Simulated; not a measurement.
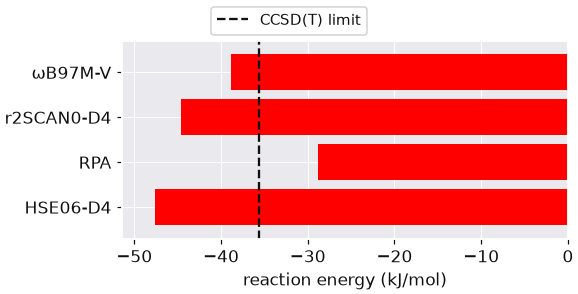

Electronic reaction energy of C₂H₆F₂Sn (C[CH2][SnH]([F])[F]) + SiH₄ ([SiH4]) → SnSiH₄F₂ ([F][SnH]([F])[SiH3]) + C₂H₆ (CC) (SMILES in brackets) at several levels (functionals in def2-TZVPP unless a basis is named), isolated molecules at PBE0-D4 triple-zeta geometries, minima by their frequencies, no zero-point or thermal terms. The line is frozen-core CCSD(T) at the basis limit (MP2 extrapolated from triple and quadruple zeta, plus CCSD(T) less MP2 in a smaller set). RPA holds a correlation term that converges slowly with the basis, so part of the distance to the limit is basis error. Core potentials past Kr.

**What range do the values span, the line included?**

From −47.6 kJ/mol (HSE06-D4) to −28.8 kJ/mol (RPA).

**Give the values.**

```
        level  kJ/mol  less CCSD(T) limit
      ωB97M-V   −38.8                −3.1
   r2SCAN0-D4   −44.6                −8.9
          RPA   −28.8                 6.8
     HSE06-D4   −47.6               −11.9
CCSD(T) limit   −35.7                 0.0
```

Caveats: outer-core shells are correlated without core-valence functions, which makes the correlated values less sure; spin-orbit coupling is left out, and with Sn it can shift these values; one conformer of each flexible molecule.
